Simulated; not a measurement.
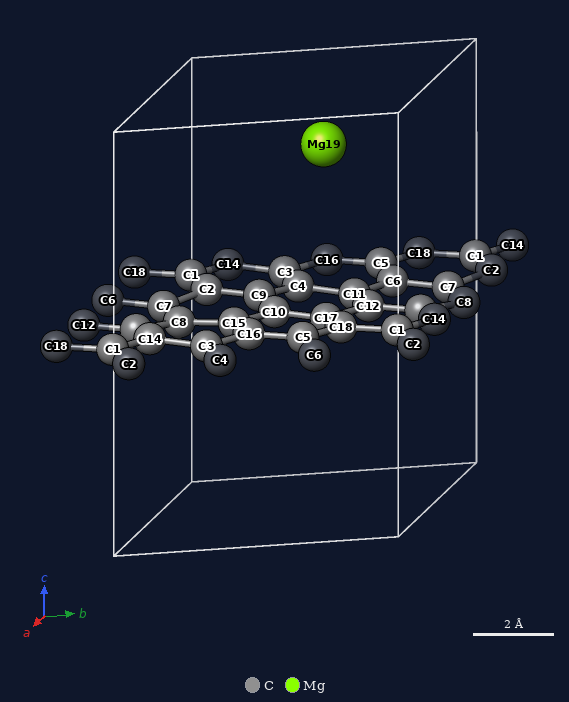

Fig. 1: The input geometry (ball-and-stick view of the cell of the calculation, with the vacuum cut short, seen slightly off an axis; neighbours outside the cell are drawn fainter; atoms are numbered from 1 in the order of the input).

Molecular dynamics, with input and output: MgC₁₈ (part 1 of 3)

System: MgC₁₈ (slab, 19 atoms in the cell).
Method: DFT PBE, scalar-relativistic, plane waves, PAW, no spin polarisation.

It belongs to a series of runs on one base structure; here: dynamics from the last frame of the run before. Figures and captions count atoms from 1; the log counts them from 0 in places.

### Input file
```yaml
accuracy: low
crystal:
  lattice:
    - [7.398, 0.0, 0.0]
    - [-3.699, 6.406856, 0.0]
    - [0.0, 0.0, 13.0]
  atoms:
    - { symbol: C, position: [0.00885467, -0.00115512, 0.07602043] }
    - { symbol: C, position: [0.22675203, 0.11507463, 0.07519373] }
    - { symbol: C, position: [0.00555236, 0.32752983, 0.06956678] }
    - { symbol: C, position: [0.23214854, 0.43742561, 0.07030522] }
    - { symbol: C, position: [0.00209855, 0.66484256, 0.07301278] }
    - { symbol: C, position: [0.22489013, 0.76696934, 0.06666325] }
    - { symbol: C, position: [0.33469267, -0.00758154, 0.06212022] }
    - { symbol: C, position: [0.56428156, 0.1105931, 0.06073882] }
    - { symbol: C, position: [0.33997006, 0.33063879, 0.07198377] }
    - { symbol: C, position: [0.56237796, 0.44443969, 0.06778586] }
    - { symbol: C, position: [0.3455361, 0.66657196, 0.06235682] }
    - { symbol: C, position: [0.56432773, 0.77554662, 0.06714867] }
    - { symbol: C, position: [0.6753328, -0.01008105, 0.06626666] }
    - { symbol: C, position: [0.89431896, 0.09784893, 0.07659714] }
    - { symbol: C, position: [0.67844125, 0.33508887, 0.06662287] }
    - { symbol: C, position: [0.90711453, 0.44956434, 0.07463788] }
    - { symbol: C, position: [0.67502461, 0.65761127, 0.06288411] }
    - { symbol: C, position: [0.90022497, 0.77140762, 0.07485612] }
    - { symbol: Mg, position: [0.38318457, 0.56796745, 0.37234805] }
basis:
  ecutwfc: 420.0
kpoints:
  mp_grid: { grid: [2, 2, 1] }
hamiltonian:
  xc: pbe
scf:
  occupations: { method: fermi_dirac, width: 0.02 }
  lower_state_search: "off"
md:
  timestep: 1
  n_steps: 70
  ensemble: nvt_langevin
  temperature: 2400.0
  initial_velocities: maxwell_boltzmann
  seed: 413633
  friction: 0.02
```

Command:
```bash
dft run input.yaml --threads 1 --pin off --max-ram 3072MiB --backend cpu --events-out ev --progress --plain --runs-dir out
```

### Output
```
Warning: md: disabling space-group detection — thermal motion breaks the input geometry's symmetry, so no spatial operation reduces the k-mesh or symmetrises the density; time reversal is kept, so that k and −k are solved as one point where they differ and the mesh holds both, and exact exchange and, on two spinor components, a DFT+U term hold to it where the run has them: on two components no moment then forms, and a state that bears one, which a typed moment (crystal.atoms[].spin; refused beside efield: under a hybrid functional) reaches, can lie lower, under hf by electronvolts; crystal.symmetry.detect: false (a key that needs symmetry detection or time reversal refuses this as the deck is read) with time_reversal: false beside it drops time reversal too
Engine: dft, x86_64-unknown-linux-gnu
Pseudopotentials: kind: paw
Pseudopotential: C, paw, valence charge 4, recommended cutoff 420 eV (normal), C.paw
Pseudopotential: Mg, paw, valence charge 10, recommended cutoff 420 eV (normal), Mg.paw
Functional definition: PBE
  parameter kappa = 0.804
  parameter beta = 0.06672455060314922
  exchange = pbe_x(kappa = kappa, mu = beta*pi^2/3)
  correlation = pbe_c(beta = beta)
Crystal: 19 atoms, lattice volume = 616.173 Å³
Basis set: ecut = 420 eV, 12055 PW (Γ), exchange–correlation on 100×100×180 points (8 copies of the dense FFT grid, shifted against one another)
Bands: 60, of which v1, the nominal top of the filled ones, is band 41 counted from 1 (40 counted from 0)
Symmetry: 1 space group operations
k-points: 4
Non-local potential: C, projectors of the file, l = 0: 2, l = 1: 2, l = 2: 1
Non-local potential: Mg, projectors of the file, l = 0: 3, l = 1: 2, l = 2: 1
PAW form: soft (Blöchl's): semilocal exchange-correlation on the pseudo side does not see the compensation charge
PAW one-centre angular grid: C, 110 points (default); XC on 64 Gauss nodes
PAW one-centre angular grid: Mg, 110 points (default); XC on 64 Gauss nodes
Initial density: superposition of atomic densities (neutral atoms: chi_scale 0, normalization atom), corrected by the library's trained network
Initial wavefunctions: pseudopotential atomic-orbital guess
Functional: x = pbe(κ = 0.804, μ = 0.2195149727645171), c = pbe(β = 0.06672455060314922)
SCF iter   1: F=—  HF=-6437.639020 eV  |F-HF|=—  |Δ(HF+E_count)|=         —  Δρ=3.00e-3  dr2=9.89e-2  ethr=1.77e-3  ⟨swp⟩=11.5  Hψ=1588  notcnv=0  defer=32
preconditioner: auto → LDOS  [insulator: Δε(μ)=0.121 eV  Ē_g=13.191 eV  σ=0.020 eV  W_gap=0.91  n_scr=68 (ndim 8)  ℏωp=12.9 eV  f_vac=0.606  D(μ)=2.29/eV (n_scr^D=2)  ε∞_Penn≈2.0  β→1.0]
SCF iter   2: F=—  HF=-6437.628589 eV  |F-HF|=—  |Δ(HF+E_count)|=   1.04e-2  Δρ=2.22e-3  dr2=6.30e-2  ethr=1.21e-4  ⟨swp⟩=4.0  Hψ=445  notcnv=0  defer=46
SCF iter   3: F=—  HF=-6437.614751 eV  |F-HF|=—  |Δ(HF+E_count)|=   1.38e-2  Δρ=7.42e-4  dr2=5.91e-3  ethr=7.68e-5  ⟨swp⟩=3.2  Hψ=421  notcnv=0  defer=46
SCF iter   4: F=—  HF=-6437.614268 eV  |F-HF|=—  |Δ(HF+E_count)|=   4.83e-4  Δρ=3.07e-4  dr2=8.62e-4  ethr=7.21e-6  ⟨swp⟩=2.5  Hψ=354  notcnv=0  defer=46
SCF iter   5: F=—  HF=-6437.614116 eV  |F-HF|=—  |Δ(HF+E_count)|=   1.52e-4  Δρ=7.40e-5  dr2=5.17e-5  ethr=1.05e-6  ⟨swp⟩=2.2  Hψ=306  notcnv=0  defer=46
SCF iter   6: F=—  HF=-6437.614129 eV  |F-HF|=—  |Δ(HF+E_count)|=   1.36e-5  Δρ=4.87e-5  dr2=1.79e-5  ethr=6.30e-8  ⟨swp⟩=2.0  Hψ=360  notcnv=0  defer=46
SCF iter   7: F=—  HF=-6437.614039 eV  |F-HF|=—  |Δ(HF+E_count)|=   9.00e-5  Δρ=1.39e-5  dr2=2.11e-6  ethr=2.19e-8  ⟨swp⟩=2.0  Hψ=305  notcnv=0  defer=46
SCF iter   8: F=—  HF=-6437.614040 eV  |F-HF|=—  |Δ(HF+E_count)|=   3.28e-7  Δρ=7.87e-6  dr2=5.93e-7  ethr=2.58e-9  ⟨swp⟩=2.0  Hψ=364  notcnv=0  defer=46
SCF iter   9: F=—  HF=-6437.614040 eV  |F-HF|=—  |Δ(HF+E_count)|=   1.00e-8  Δρ=2.16e-6  dr2=5.11e-8  ethr=7.23e-10  ⟨swp⟩=2.0  Hψ=354  notcnv=0  defer=46
SCF iter  10: F=-6437.614040 eV  HF=-6437.614040 eV  |F-HF|=1.53e-9  |Δ(HF+E_count)|=   7.14e-9  Δρ=7.28e-7  dr2=3.85e-9  ethr=2.32e-11  ⟨swp⟩=5.0  Hψ=782  notcnv=0
SCF 1 converged in 10 iterations: F = -6437.614040 eV  dr2 = 3.85e-9
  greatest PAW one-centre occupation: 1.000 electrons in one spin orbital (limit 2), on the Mg atom at site 18 (counted from 0), in its partial waves of l = 0
md step     0: t =     0.00 fs  T =  2273.7 K  F+E_penalty+E_count = -6437.61403980 eV  E_kin = 5.584032 eV  (10 SCF iters)
Initial density: handed on by an earlier stage of this run
Initial wavefunctions: those handed on with the density
iter 1 solved again at ethr=9.82e-5 eV; its pass at ethr=3.10e-3 eV (dr2=8.05e-2 eV) is discarded
SCF iter   1: F=—  HF=-6437.489588 eV  |F-HF|=—  |Δ(HF+E_count)|=         —  Δρ=4.43e-3  dr2=9.40e-2  ethr=9.82e-5  ⟨swp⟩=5.8  Hψ=1223  notcnv=0  defer=1
preconditioner: auto → LDOS  [metal: Δε(μ)=0.038 eV  Ē_g=13.272 eV  σ=0.020 eV  W_gap=0.44  n_scr=68 (ndim 8)  ℏωp=12.9 eV  f_vac=0.608  D(μ)=10.07/eV (n_scr^D=42)  β→1.0]
SCF iter   2: F=—  HF=-6437.465060 eV  |F-HF|=—  |Δ(HF+E_count)|=   2.45e-2  Δρ=1.96e-3  dr2=2.31e-2  ethr=9.82e-5  ⟨swp⟩=3.5  Hψ=508  notcnv=0  defer=13
SCF iter   3: F=—  HF=-6437.460210 eV  |F-HF|=—  |Δ(HF+E_count)|=   4.85e-3  Δρ=7.22e-4  dr2=3.93e-3  ethr=2.81e-5  ⟨swp⟩=3.0  Hψ=456  notcnv=0  defer=13
SCF iter   4: F=—  HF=-6437.460082 eV  |F-HF|=—  |Δ(HF+E_count)|=   1.28e-4  Δρ=4.31e-4  dr2=1.70e-3  ethr=4.79e-6  ⟨swp⟩=2.0  Hψ=405  notcnv=0  defer=13
SCF iter   5: F=—  HF=-6437.460112 eV  |F-HF|=—  |Δ(HF+E_count)|=   3.04e-5  Δρ=2.32e-4  dr2=5.43e-4  ethr=2.08e-6  ⟨swp⟩=2.2  Hψ=387  notcnv=0  defer=13
SCF iter   6: F=—  HF=-6437.460093 eV  |F-HF|=—  |Δ(HF+E_count)|=   1.91e-5  Δρ=1.32e-4  dr2=1.79e-4  ethr=6.62e-7  ⟨swp⟩=2.0  Hψ=396  notcnv=0  defer=13
SCF iter   7: F=—  HF=-6437.460071 eV  |F-HF|=—  |Δ(HF+E_count)|=   2.14e-5  Δρ=6.66e-5  dr2=6.04e-5  ethr=2.19e-7  ⟨swp⟩=2.2  Hψ=391  notcnv=0  defer=13
SCF iter   8: F=—  HF=-6437.460019 eV  |F-HF|=—  |Δ(HF+E_count)|=   5.27e-5  Δρ=3.80e-5  dr2=1.76e-5  ethr=7.37e-8  ⟨swp⟩=2.8  Hψ=341  notcnv=0  defer=13
SCF iter   9: F=—  HF=-6437.459916 eV  |F-HF|=—  |Δ(HF+E_count)|=   1.02e-4  Δρ=1.49e-5  dr2=1.92e-6  ethr=2.15e-8  ⟨swp⟩=2.0  Hψ=395  notcnv=0  defer=13
SCF iter  10: F=—  HF=-6437.459916 eV  |F-HF|=—  |Δ(HF+E_count)|=   2.14e-7  Δρ=7.47e-6  dr2=4.54e-7  ethr=2.34e-9  ⟨swp⟩=2.0  Hψ=351  notcnv=0  defer=13
SCF iter  11: F=—  HF=-6437.459916 eV  |F-HF|=—  |Δ(HF+E_count)|=   3.67e-8  Δρ=4.50e-6  dr2=1.37e-7  ethr=5.54e-10  ⟨swp⟩=2.0  Hψ=328  notcnv=0  defer=13
SCF iter  12: F=—  HF=-6437.459916 eV  |F-HF|=—  |Δ(HF+E_count)|=   1.53e-8  Δρ=2.18e-6  dr2=3.61e-8  ethr=1.68e-10  ⟨swp⟩=2.0  Hψ=334  notcnv=0  defer=13
SCF iter  13: F=-6437.459916 eV  HF=-6437.459916 eV  |F-HF|=3.20e-9  |Δ(HF+E_count)|=   6.48e-9  Δρ=1.02e-6  dr2=7.47e-9  ethr=2.32e-11  ⟨swp⟩=4.0  Hψ=695  notcnv=0
SCF 2 converged in 13 iterations: F = -6437.459916 eV  dr2 = 7.47e-9
md step     1: t =     1.00 fs  T =  2341.7 K  F+E_penalty+E_count = -6437.45991611 eV  E_kin = 5.750985 eV  (13 SCF iters)
[... from here on the SCF iterations and repeated set-up lines of each step are left out, up to the last step ...]
md step     2: t =     2.00 fs  T =  2108.6 K  F+E_penalty+E_count = -6437.14622931 eV  E_kin = 5.178477 eV  (14 SCF iters)
md step     3: t =     3.00 fs  T =  2006.0 K  F+E_penalty+E_count = -6436.76048607 eV  E_kin = 4.926731 eV  (14 SCF iters)
md step     4: t =     4.00 fs  T =  1767.3 K  F+E_penalty+E_count = -6436.36559222 eV  E_kin = 4.340505 eV  (13 SCF iters)
md step     5: t =     5.00 fs  T =  1806.1 K  F+E_penalty+E_count = -6436.04132948 eV  E_kin = 4.435676 eV  (10 SCF iters)
md step     6: t =     6.00 fs  T =  1515.1 K  F+E_penalty+E_count = -6435.84501700 eV  E_kin = 3.720930 eV  (11 SCF iters)
md step     7: t =     7.00 fs  T =  1398.0 K  F+E_penalty+E_count = -6435.77110049 eV  E_kin = 3.433470 eV  (10 SCF iters)
md step     8: t =     8.00 fs  T =  1329.8 K  F+E_penalty+E_count = -6435.80403178 eV  E_kin = 3.265823 eV  (10 SCF iters)
md step     9: t =     9.00 fs  T =  1370.6 K  F+E_penalty+E_count = -6435.89366290 eV  E_kin = 3.366073 eV  (9 SCF iters)
md step    10: t =    10.00 fs  T =  1330.4 K  F+E_penalty+E_count = -6435.96389360 eV  E_kin = 3.267366 eV  (10 SCF iters)
md step    11: t =    11.00 fs  T =  1325.8 K  F+E_penalty+E_count = -6436.01740640 eV  E_kin = 3.256208 eV  (7 SCF iters)
md step    12: t =    12.00 fs  T =  1478.4 K  F+E_penalty+E_count = -6436.02674538 eV  E_kin = 3.630831 eV  (8 SCF iters)
md step    13: t =    13.00 fs  T =  1491.1 K  F+E_penalty+E_count = -6435.93340291 eV  E_kin = 3.662134 eV  (8 SCF iters)
md step    14: t =    14.00 fs  T =  1393.4 K  F+E_penalty+E_count = -6435.75647174 eV  E_kin = 3.422146 eV  (7 SCF iters)
md step    15: t =    15.00 fs  T =  1382.9 K  F+E_penalty+E_count = -6435.52370555 eV  E_kin = 3.396259 eV  (7 SCF iters)
md step    16: t =    16.00 fs  T =  1286.0 K  F+E_penalty+E_count = -6435.31831756 eV  E_kin = 3.158289 eV  (6 SCF iters)
md step    17: t =    17.00 fs  T =  1216.8 K  F+E_penalty+E_count = -6435.23964481 eV  E_kin = 2.988381 eV  (7 SCF iters)
md step    18: t =    18.00 fs  T =  1270.1 K  F+E_penalty+E_count = -6435.28386148 eV  E_kin = 3.119201 eV  (7 SCF iters)
md step    19: t =    19.00 fs  T =  1287.9 K  F+E_penalty+E_count = -6435.37760924 eV  E_kin = 3.162892 eV  (7 SCF iters)
md step    20: t =    20.00 fs  T =  1408.9 K  F+E_penalty+E_count = -6435.50472663 eV  E_kin = 3.460213 eV  (9 SCF iters)
md step    21: t =    21.00 fs  T =  1588.5 K  F+E_penalty+E_count = -6435.65038954 eV  E_kin = 3.901271 eV  (7 SCF iters)
md step    22: t =    22.00 fs  T =  1617.8 K  F+E_penalty+E_count = -6435.71248388 eV  E_kin = 3.973251 eV  (7 SCF iters)
md step    23: t =    23.00 fs  T =  1423.1 K  F+E_penalty+E_count = -6435.62006886 eV  E_kin = 3.494970 eV  (7 SCF iters)
md step    24: t =    24.00 fs  T =  1256.5 K  F+E_penalty+E_count = -6435.37384037 eV  E_kin = 3.085786 eV  (7 SCF iters)
md step    25: t =    25.00 fs  T =  1155.1 K  F+E_penalty+E_count = -6435.00607137 eV  E_kin = 2.836801 eV  (7 SCF iters)
md step    26: t =    26.00 fs  T =   981.9 K  F+E_penalty+E_count = -6434.60269145 eV  E_kin = 2.411376 eV  (9 SCF iters)
md step    27: t =    27.00 fs  T =   863.6 K  F+E_penalty+E_count = -6434.27131551 eV  E_kin = 2.120960 eV  (10 SCF iters)
md step    28: t =    28.00 fs  T =   868.7 K  F+E_penalty+E_count = -6434.09819218 eV  E_kin = 2.133492 eV  (7 SCF iters)
md step    29: t =    29.00 fs  T =   993.9 K  F+E_penalty+E_count = -6434.07675537 eV  E_kin = 2.441030 eV  (7 SCF iters)
md step    30: t =    30.00 fs  T =  1189.1 K  F+E_penalty+E_count = -6434.25963727 eV  E_kin = 2.920373 eV  (8 SCF iters)
md step    31: t =    31.00 fs  T =  1386.9 K  F+E_penalty+E_count = -6434.61004667 eV  E_kin = 3.406042 eV  (7 SCF iters)
md step    32: t =    32.00 fs  T =  1497.5 K  F+E_penalty+E_count = -6434.97195614 eV  E_kin = 3.677706 eV  (7 SCF iters)
md step    33: t =    33.00 fs  T =  1572.2 K  F+E_penalty+E_count = -6435.25081397 eV  E_kin = 3.861303 eV  (7 SCF iters)
md step    34: t =    34.00 fs  T =  1710.1 K  F+E_penalty+E_count = -6435.36310356 eV  E_kin = 4.199791 eV  (7 SCF iters)
md step    35: t =    35.00 fs  T =  1745.5 K  F+E_penalty+E_count = -6435.30375775 eV  E_kin = 4.286917 eV  (8 SCF iters)
md step    36: t =    36.00 fs  T =  1514.6 K  F+E_penalty+E_count = -6435.16473952 eV  E_kin = 3.719768 eV  (12 SCF iters)
md step    37: t =    37.00 fs  T =  1611.4 K  F+E_penalty+E_count = -6435.04471258 eV  E_kin = 3.957433 eV  (9 SCF iters)
md step    38: t =    38.00 fs  T =  1589.3 K  F+E_penalty+E_count = -6434.92905157 eV  E_kin = 3.903116 eV  (8 SCF iters)
md step    39: t =    39.00 fs  T =  1669.0 K  F+E_penalty+E_count = -6434.89115034 eV  E_kin = 4.098963 eV  (7 SCF iters)
md step    40: t =    40.00 fs  T =  1756.7 K  F+E_penalty+E_count = -6434.90754299 eV  E_kin = 4.314439 eV  (8 SCF iters)
md step    41: t =    41.00 fs  T =  1853.6 K  F+E_penalty+E_count = -6434.89194127 eV  E_kin = 4.552406 eV  (7 SCF iters)
md step    42: t =    42.00 fs  T =  1661.0 K  F+E_penalty+E_count = -6434.79196546 eV  E_kin = 4.079239 eV  (7 SCF iters)
md step    43: t =    43.00 fs  T =  1753.8 K  F+E_penalty+E_count = -6434.68448610 eV  E_kin = 4.307138 eV  (7 SCF iters)
md step    44: t =    44.00 fs  T =  1798.9 K  F+E_penalty+E_count = -6434.67416843 eV  E_kin = 4.417985 eV  (7 SCF iters)
md step    45: t =    45.00 fs  T =  1746.7 K  F+E_penalty+E_count = -6434.68666872 eV  E_kin = 4.289880 eV  (7 SCF iters)
md step    46: t =    46.00 fs  T =  1642.5 K  F+E_penalty+E_count = -6434.70039651 eV  E_kin = 4.033845 eV  (7 SCF iters)
md step    47: t =    47.00 fs  T =  1530.3 K  F+E_penalty+E_count = -6434.73744783 eV  E_kin = 3.758235 eV  (7 SCF iters)
md step    48: t =    48.00 fs  T =  1450.5 K  F+E_penalty+E_count = -6434.78101492 eV  E_kin = 3.562232 eV  (7 SCF iters)
md step    49: t =    49.00 fs  T =  1521.3 K  F+E_penalty+E_count = -6434.79797725 eV  E_kin = 3.736214 eV  (7 SCF iters)
md step    50: t =    50.00 fs  T =  1592.8 K  F+E_penalty+E_count = -6434.77093471 eV  E_kin = 3.911776 eV  (9 SCF iters)
md step    51: t =    51.00 fs  T =  1669.0 K  F+E_penalty+E_count = -6434.71816574 eV  E_kin = 4.098918 eV  (7 SCF iters)
md step    52: t =    52.00 fs  T =  1741.2 K  F+E_penalty+E_count = -6434.65546038 eV  E_kin = 4.276235 eV  (7 SCF iters)
md step    53: t =    53.00 fs  T =  1719.8 K  F+E_penalty+E_count = -6434.61772396 eV  E_kin = 4.223654 eV  (7 SCF iters)
md step    54: t =    54.00 fs  T =  1709.1 K  F+E_penalty+E_count = -6434.61765780 eV  E_kin = 4.197511 eV  (7 SCF iters)
md step    55: t =    55.00 fs  T =  1645.8 K  F+E_penalty+E_count = -6434.65324319 eV  E_kin = 4.042062 eV  (7 SCF iters)
md step    56: t =    56.00 fs  T =  1603.0 K  F+E_penalty+E_count = -6434.66412209 eV  E_kin = 3.936962 eV  (7 SCF iters)
md step    57: t =    57.00 fs  T =  1644.4 K  F+E_penalty+E_count = -6434.55558673 eV  E_kin = 4.038545 eV  (7 SCF iters)
md step    58: t =    58.00 fs  T =  1428.0 K  F+E_penalty+E_count = -6434.37400894 eV  E_kin = 3.507156 eV  (7 SCF iters)
md step    59: t =    59.00 fs  T =  1249.7 K  F+E_penalty+E_count = -6434.18876781 eV  E_kin = 3.069143 eV  (8 SCF iters)
md step    60: t =    60.00 fs  T =  1274.3 K  F+E_penalty+E_count = -6434.06142511 eV  E_kin = 3.129662 eV  (9 SCF iters)
md step    61: t =    61.00 fs  T =  1395.1 K  F+E_penalty+E_count = -6434.02982306 eV  E_kin = 3.426316 eV  (8 SCF iters)
md step    62: t =    62.00 fs  T =  1480.6 K  F+E_penalty+E_count = -6434.06481968 eV  E_kin = 3.636290 eV  (9 SCF iters)
md step    63: t =    63.00 fs  T =  1481.2 K  F+E_penalty+E_count = -6434.19258522 eV  E_kin = 3.637700 eV  (7 SCF iters)
md step    64: t =    64.00 fs  T =  1656.9 K  F+E_penalty+E_count = -6434.47397529 eV  E_kin = 4.069292 eV  (7 SCF iters)
md step    65: t =    65.00 fs  T =  1761.0 K  F+E_penalty+E_count = -6434.87756747 eV  E_kin = 4.324793 eV  (7 SCF iters)
md step    66: t =    66.00 fs  T =  2034.9 K  F+E_penalty+E_count = -6435.31889129 eV  E_kin = 4.997670 eV  (7 SCF iters)
md step    67: t =    67.00 fs  T =  2392.5 K  F+E_penalty+E_count = -6435.67335063 eV  E_kin = 5.875875 eV  (7 SCF iters)
md step    68: t =    68.00 fs  T =  2597.3 K  F+E_penalty+E_count = -6435.83358731 eV  E_kin = 6.378869 eV  (7 SCF iters)
md step    69: t =    69.00 fs  T =  2563.9 K  F+E_penalty+E_count = -6435.77737831 eV  E_kin = 6.296730 eV  (10 SCF iters)
preconditioner: auto → LDOS  [insulator: Δε(μ)=0.048 eV  Ē_g=13.118 eV  σ=0.020 eV  W_gap=0.53  n_scr=68 (ndim 8)  ℏωp=12.9 eV  f_vac=0.606  D(μ)=8.93/eV (n_scr^D=36)  ε∞_Penn≈2.0  β→1.0]
[...]
SCF iter   3: F=—  HF=-6435.544281 eV  |F-HF|=—  |Δ(HF+E_count)|=   1.12e-2  Δρ=7.98e-4  dr2=4.69e-3  ethr=5.54e-5  ⟨swp⟩=2.8  Hψ=453  notcnv=0  defer=13
SCF iter   4: F=—  HF=-6435.544182 eV  |F-HF|=—  |Δ(HF+E_count)|=   9.84e-5  Δρ=4.34e-4  dr2=1.79e-3  ethr=5.72e-6  ⟨swp⟩=3.0  Hψ=393  notcnv=0  defer=13
SCF iter   5: F=—  HF=-6435.544234 eV  |F-HF|=—  |Δ(HF+E_count)|=   5.13e-5  Δρ=2.44e-4  dr2=6.75e-4  ethr=2.18e-6  ⟨swp⟩=2.0  Hψ=284  notcnv=0  defer=13
SCF iter   6: F=—  HF=-6435.544211 eV  |F-HF|=—  |Δ(HF+E_count)|=   2.21e-5  Δρ=1.76e-4  dr2=3.73e-4  ethr=8.24e-7  ⟨swp⟩=2.2  Hψ=371  notcnv=0  defer=13
SCF iter   7: F=—  HF=-6435.544177 eV  |F-HF|=—  |Δ(HF+E_count)|=   3.46e-5  Δρ=1.07e-4  dr2=1.38e-4  ethr=4.55e-7  ⟨swp⟩=2.0  Hψ=385  notcnv=0  defer=13
SCF iter   8: F=—  HF=-6435.544164 eV  |F-HF|=—  |Δ(HF+E_count)|=   1.26e-5  Δρ=6.06e-5  dr2=4.18e-5  ethr=1.68e-7  ⟨swp⟩=2.2  Hψ=380  notcnv=0  defer=13
SCF iter   9: F=—  HF=-6435.544192 eV  |F-HF|=—  |Δ(HF+E_count)|=   2.77e-5  Δρ=3.70e-5  dr2=1.34e-5  ethr=5.09e-8  ⟨swp⟩=2.8  Hψ=379  notcnv=0  defer=13
SCF iter  10: F=—  HF=-6435.544108 eV  |F-HF|=—  |Δ(HF+E_count)|=   8.35e-5  Δρ=1.82e-5  dr2=3.40e-6  ethr=1.64e-8  ⟨swp⟩=3.0  Hψ=422  notcnv=0  defer=13
SCF iter  11: F=—  HF=-6435.544108 eV  |F-HF|=—  |Δ(HF+E_count)|=   1.36e-7  Δρ=1.03e-5  dr2=9.62e-7  ethr=4.14e-9  ⟨swp⟩=2.0  Hψ=354  notcnv=0  defer=13
SCF iter  12: F=—  HF=-6435.544108 eV  |F-HF|=—  |Δ(HF+E_count)|=   4.38e-8  Δρ=5.88e-6  dr2=3.11e-7  ethr=1.17e-9  ⟨swp⟩=2.0  Hψ=335  notcnv=0  defer=13
SCF iter  13: F=—  HF=-6435.544108 eV  |F-HF|=—  |Δ(HF+E_count)|=   2.08e-8  Δρ=2.48e-6  dr2=6.08e-8  ethr=3.79e-10  ⟨swp⟩=2.0  Hψ=328  notcnv=0  defer=13
SCF iter  14: F=-6435.544108 eV  HF=-6435.544108 eV  |F-HF|=1.18e-8  |Δ(HF+E_count)|=   1.28e-9  Δρ=1.19e-6  dr2=1.66e-8  ethr=2.32e-11  ⟨swp⟩=4.8  Hψ=735  notcnv=0
SCF 71 converged in 14 iterations: F = -6435.544108 eV  dr2 = 1.66e-8
md step    70: t =    70.00 fs  T =  2640.3 K  F+E_penalty+E_count = -6435.54410837 eV  E_kin = 6.484437 eV  (14 SCF iters)
```

Time and hardware: the PBE dynamics run behind this (19 atoms in its input) took 13 min of wall time on one thread of Intel Xeon Platinum 8259CL (Skylake/Cascade Lake), with a peak memory of 0.82 GiB. The host was shared with other jobs. The program was a development build.
